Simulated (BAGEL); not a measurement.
**C2H7AlO (SMILES [CH3][Al]([CH3])[OH]) at HF/6-31G(d) (density fitting with cc-pvqz-jkfit, spherical functions)**

Aim: the vertical ionisation energy of C2H7AlO at HF/6-31G* (density fitting with cc-pvqz-jkfit, spherical functions), from 2 runs. 

Program for the calculation: BAGEL 1.2.2.

4 further runs of the same task are left out: 2 that didn't finish, 2 set aside as unsound or not needed.

### 1 The system as given

C2H7AlO has 11 atoms, charge 0, and is taken as a singlet. SMILES: `[CH3][Al]([CH3])[OH]`. Geometry: relaxed at PBE0-D4/def2-TZVP.

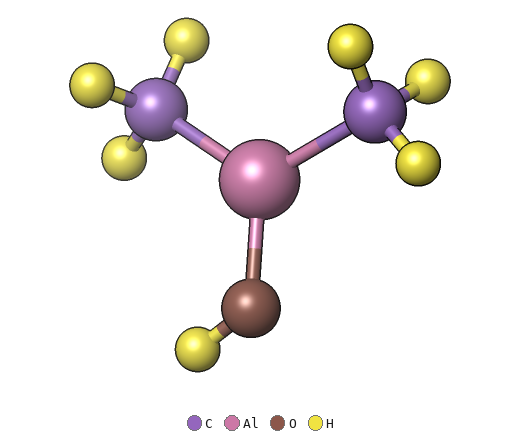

Viewed from a chosen angle; carbon purple, aluminium pink, oxygen brown, hydrogen yellow.

### 2 The energy at HF/6-31G(d) (density fitting with cc-pvqz-jkfit, spherical functions)

Contents of hf.json:

```json
{ "bagel": [

{
  "title": "molecule",
  "basis": "6-31gs.json",
  "df_basis": "cc-pvqz-jkfit",
  "angstrom": true,
  "geometry": [
    { "atom": "C", "xyz": [   -0.015900,    1.513700,   -1.055700 ] },
    { "atom": "Al", "xyz": [   -0.229400,   -0.242300,   -0.246600 ] },
    { "atom": "C", "xyz": [    0.537500,   -0.754200,    1.475800 ] },
    { "atom": "O", "xyz": [   -1.135900,   -1.369900,   -1.148400 ] },
    { "atom": "H", "xyz": [    1.037800,    1.807200,   -1.105000 ] },
    { "atom": "H", "xyz": [   -0.523000,    2.283700,   -0.464200 ] },
    { "atom": "H", "xyz": [   -0.425500,    1.548200,   -2.067700 ] },
    { "atom": "H", "xyz": [    1.530400,   -1.197100,    1.337200 ] },
    { "atom": "H", "xyz": [   -0.068800,   -1.495100,    2.004500 ] },
    { "atom": "H", "xyz": [    0.667000,    0.108000,    2.136200 ] },
    { "atom": "H", "xyz": [   -1.308600,   -2.259500,   -0.845500 ] }
  ]
},
{
  "title": "hf"
},
{
  "title": "print",
  "file": "orbitals.molden",
  "orbitals": true
}

]}
```

The basis set 6-31G* is read from a file made from the Basis Set Exchange's data (not shown).

Command:

```sh
$ BAGEL_NUM_THREADS=1 BAGEL hf.json > hf.out
```

What it wrote:

```text
* using 1 threads per process

  ===============================================================
  ===============================================================

  *** Geometry ***

  { "atom" : "C", "xyz" : [     -0.030047,      2.860478,     -1.994984 ] },
  { "atom" : "Al", "xyz" : [     -0.433503,     -0.457881,     -0.466006 ] },
  { "atom" : "C", "xyz" : [      1.015728,     -1.425231,      2.788858 ] },
  { "atom" : "O", "xyz" : [     -2.146540,     -2.588736,     -2.170161 ] },
  { "atom" : "H", "xyz" : [      1.961158,      3.415113,     -2.088147 ] },
  { "atom" : "H", "xyz" : [     -0.988327,      4.315568,     -0.877211 ] },
  { "atom" : "H", "xyz" : [     -0.804078,      2.925674,     -3.907387 ] },
  { "atom" : "H", "xyz" : [      2.892037,     -2.262191,      2.526942 ] },
  { "atom" : "H", "xyz" : [     -0.130013,     -2.825330,      3.787956 ] },
  { "atom" : "H", "xyz" : [      1.260447,      0.204090,      4.036833 ] },
  { "atom" : "H", "xyz" : [     -2.472896,     -4.269836,     -1.597763 ] },

  Number of auxiliary basis functions:      823

  Since a DF basis is specified, we compute 2- and 3-index integrals:
    o Being stored without compression. Storage requirement is 0.036 GB

  Number of basis functions:       74
  Number of electrons      :       40

    * METHOD: MOLECULE                             0.83

  *** RHF ***

  === Nuclear Repulsion ===
   154.6090696765

      * DIIS with orbital gradients will be used.

  === RHF iteration (6-31gs.json) ===
      0       -396.37119038          0.02455676           0.14
      1       -396.54734818          0.01475051           0.12
      2       -396.63191706          0.00196466           0.14
      3       -396.63375576          0.00063847           0.14
      4       -396.63397243          0.00007947           0.14
      5       -396.63397800          0.00001549           0.14
      6       -396.63397827          0.00000454           0.14
      7       -396.63397829          0.00000109           0.13
      8       -396.63397829          0.00000025           0.14
      9       -396.63397829          0.00000011           0.14
     10       -396.63397829          0.00000004           0.14
     11       -396.63397829          0.00000001           0.14
     12       -396.63397829          0.00000000           0.14
    * SCF iteration converged.

    * Permanent dipole moment:
           (   -0.186973,     0.255958,    -0.528059) a.u.

    * METHOD: HF                                   2.08

    * METHOD: PRINT                                0.01

  ===============================================================
```

Run time: 3.3 s. Hardware: 1 thread of Arm Neoverse V1, shared host; peak memory 0.15 GiB.

### 3 The doublet cation at the same level

Contents of job.json:

```json
{ "bagel" : [

{
  "title" : "molecule",
  "basis" : "6-31gs.json",
  "df_basis" : "cc-pvqz-jkfit",
  "angstrom" : true,
  "geometry" : [
    { "atom" : "C", "xyz" : [   -0.015900,    1.513700,   -1.055700 ] },
    { "atom" : "Al", "xyz" : [   -0.229400,   -0.242300,   -0.246600 ] },
    { "atom" : "C", "xyz" : [    0.537500,   -0.754200,    1.475800 ] },
    { "atom" : "O", "xyz" : [   -1.135900,   -1.369900,   -1.148400 ] },
    { "atom" : "H", "xyz" : [    1.037800,    1.807200,   -1.105000 ] },
    { "atom" : "H", "xyz" : [   -0.523000,    2.283700,   -0.464200 ] },
    { "atom" : "H", "xyz" : [   -0.425500,    1.548200,   -2.067700 ] },
    { "atom" : "H", "xyz" : [    1.530400,   -1.197100,    1.337200 ] },
    { "atom" : "H", "xyz" : [   -0.068800,   -1.495100,    2.004500 ] },
    { "atom" : "H", "xyz" : [    0.667000,    0.108000,    2.136200 ] },
    { "atom" : "H", "xyz" : [   -1.308600,   -2.259500,   -0.845500 ] }
  ]
},
{
  "title" : "uhf",
  "charge" : 1,
  "nopen" : 1
},
{
  "title" : "print",
  "file" : "orbitals.molden",
  "orbitals" : true
}

]}
```

The basis set 6-31G* is read from a file made from the Basis Set Exchange's data (not shown).

Command:

```sh
$ BAGEL_NUM_THREADS=1 BAGEL job.json > job.out
```

What it wrote:

```text
* using 1 threads per process

  ===============================================================
  ===============================================================

  *** Geometry ***

  { "atom" : "C", "xyz" : [     -0.030047,      2.860478,     -1.994984 ] },
  { "atom" : "Al", "xyz" : [     -0.433503,     -0.457881,     -0.466006 ] },
  { "atom" : "C", "xyz" : [      1.015728,     -1.425231,      2.788858 ] },
  { "atom" : "O", "xyz" : [     -2.146540,     -2.588736,     -2.170161 ] },
  { "atom" : "H", "xyz" : [      1.961158,      3.415113,     -2.088147 ] },
  { "atom" : "H", "xyz" : [     -0.988327,      4.315568,     -0.877211 ] },
  { "atom" : "H", "xyz" : [     -0.804078,      2.925674,     -3.907387 ] },
  { "atom" : "H", "xyz" : [      2.892037,     -2.262191,      2.526942 ] },
  { "atom" : "H", "xyz" : [     -0.130013,     -2.825330,      3.787956 ] },
  { "atom" : "H", "xyz" : [      1.260447,      0.204090,      4.036833 ] },
  { "atom" : "H", "xyz" : [     -2.472896,     -4.269836,     -1.597763 ] },

  Number of auxiliary basis functions:      823

  Since a DF basis is specified, we compute 2- and 3-index integrals:
    o Being stored without compression. Storage requirement is 0.036 GB

  Number of basis functions:       74
  Number of electrons      :       40

    * METHOD: MOLECULE                             0.84

  *** Open-shell HF ***

  === Nuclear Repulsion ===
   154.6090696765

      * DIIS with orbital gradients will be used.

  === UHF iteration (6-31gs.json) ===
      0       -396.05968288          0.04466578           0.28
      1       -396.19288588          0.03189116           0.27
      2       -396.24444813          0.02232727           0.27
      3       -396.29244716          0.00112389           0.27
      4       -396.29333928          0.00040083           0.27
      5       -396.29354786          0.00019737           0.27
      6       -396.29363713          0.00008393           0.28
      7       -396.29365593          0.00005998           0.28
      8       -396.29366064          0.00005300           0.27
      9       -396.29366810          0.00004826           0.28
     10       -396.29367554          0.00003524           0.28
     11       -396.29368269          0.00001875           0.28
     12       -396.29368477          0.00000881           0.28
     13       -396.29368523          0.00000437           0.28
     14       -396.29368535          0.00000228           0.27
     15       -396.29368537          0.00000113           0.27
     16       -396.29368537          0.00000073           0.27
     17       -396.29368538          0.00000050           0.27
     18       -396.29368538          0.00000037           0.28
     19       -396.29368538          0.00000024           0.28
     20       -396.29368538          0.00000013           0.28
     21       -396.29368538          0.00000007           0.27
     22       -396.29368538          0.00000003           0.27
     23       -396.29368538          0.00000002           0.27
     24       -396.29368538          0.00000001           0.27
    * SCF iteration converged.

    * S^2 (UHF) is 0.8206

    * Permanent dipole moment:
           (   -0.780179,    -0.628096,    -1.001903) a.u.

    * METHOD: UHF                                  7.13

    * METHOD: PRINT                                0.01

  ===============================================================
```

Run time: 8.1 s. Hardware: 1 thread of Arm Neoverse V1, shared host; peak memory 0.15 GiB.

### 4 What came out

Level: HF/6-31G* (density fitting with cc-pvqz-jkfit, spherical functions).

```
                                          quantity          value
                     singlet C2H7AlO: total energy  -396.63398 Eh
                    singlet C2H7AlO: dipole moment         1.57 D
                      singlet C2H7AlO: HOMO energy      -10.64 eV
                      singlet C2H7AlO: LUMO energy        2.85 eV
                    singlet C2H7AlO: HOMO–LUMO gap       13.49 eV
                      doublet cation: total energy  -396.29369 Eh
                              doublet cation: ⟨S²⟩          0.821
vertical ionisation energy (to the doublet cation)       9.260 eV
```

**Reading.** Removing an electron at fixed nuclei costs 9.26 eV (214 kcal/mol). −ε(HOMO) before ionisation, 10.64 eV, is 1.38 eV above this ionisation energy.
